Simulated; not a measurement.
# 1T-SrClI under Bi2Te2Se quintuple layer, AB: dipole of the cell against applied field, fitted and tested on a withheld row

System: 1T-SrClI under Bi2Te2Se quintuple layer, AB, 1 I, 1 Sr, 1 Cl, 2 Te, 2 Bi and 1 Se in the cell. Cell as run: a = 4.350, b = 4.350, c = 31.533 Å, angles 90.0, 90.0, 120.0°, 8 atoms. From the study “Stack of 1T-SrClI under Bi2Te2Se quintuple layer, shifted by a third of the diagonal in a perpendicular field”.

Method: plane-wave DFT, PBE-D3(BJ), built-in PAW; response to a field along the normal, atoms held. The program's warnings: xc potential rough in thin density. Semilocal functionals give gaps that are too small, and excitons are not included. The field series itself is without spin-orbit coupling.

The table, with one value held back:

```tsv
applied field (V/Å)	dipole of the cell (e·Å)
-0.25	-0.2746
-0.03	0.0028
0	0.0405
0.03	0.0783
0.15	?
0.25	0.3553
```

**Question.** Fit the rows given and predict the dipole of the cell at applied field = 0.15 V/Å.

**Law.** In a weak field the induced dipole is proportional to the field, so the points should lie on a straight line whose intercept is the permanent dipole. In symbols, p = c0 + c1 F, with dipole of the cell in e·Å.

**Fit.** Least squares on 5 rows: the means are 0 for F and 0.04046 for the value; the sums about the means are Sxx = 0.1268 and Sxy = 0.15974. So c1 = Sxy/Sxx = 1.25978 and c0 = 0.04046 − c1 × 0 = 0.04046.

```tsv
applied field (V/Å)	computed	fit	computed − fit
-0.25	-0.2746	-0.27448	-0.00012
-0.03	0.0028	0.00267	0.00013
0	0.0405	0.04046	0.00004
0.03	0.0783	0.07825	0.00005
0.25	0.3553	0.35540	-0.00010
```

The slope, 1.26 e Å²/V, is the response of the cell; times 14.40 eV Å it is a polarisability volume α of 18.1 Å³. Over the cell's area of 16.39 Å², 4πα/A = 13.9 Å, which in a slab model is d (1 − 1/ε).

**Prediction.** At applied field = 0.15 V/Å the law predicts 0.22943 e·Å. The computed value is 0.2294 e·Å, within one unit of its last digit of the prediction. The row lies between fitted rows, so this is an interpolation. The miss is of the size of the rounding of the printed values.

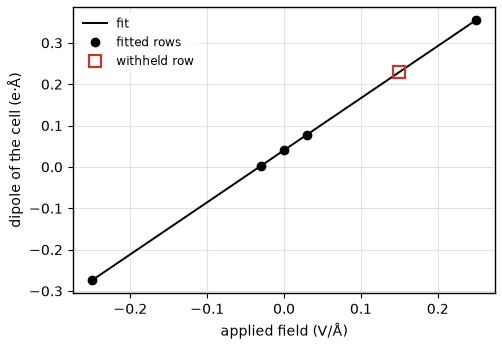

The rows, the fitted law and the withheld row.

Measured cost of this study's runs, whether or not they are used above (PBE-D3(BJ), SrBi2Te2SeICl, 8 atoms, k-mesh 12×12×1, cutoff 420 eV), all on 4 threads of Arm Neoverse V2, shared host:

| run | runs | wall time |
| --- | --- | --- |
| SCF, bands and DOS | 2 | 57 to 63 s each |
| SCF and bands | 4 | 51 to 54 s each |

[Logs are printed without paths, hosts, clocks, repeated set-up lines and the standing remarks that a program may print on its own settings, such as how far it seeks lower states.]

[Hosts, paths, dates, database ids (printed as entryN), source tags and the programs' standing remarks are cut or masked in the printed files.]

[Maps of the electrostatic potential energy from the program leave out the sawtooth potential of an applied field or a dipole correction, so their vacuum need not be flat; planar profiles and work functions include it.]
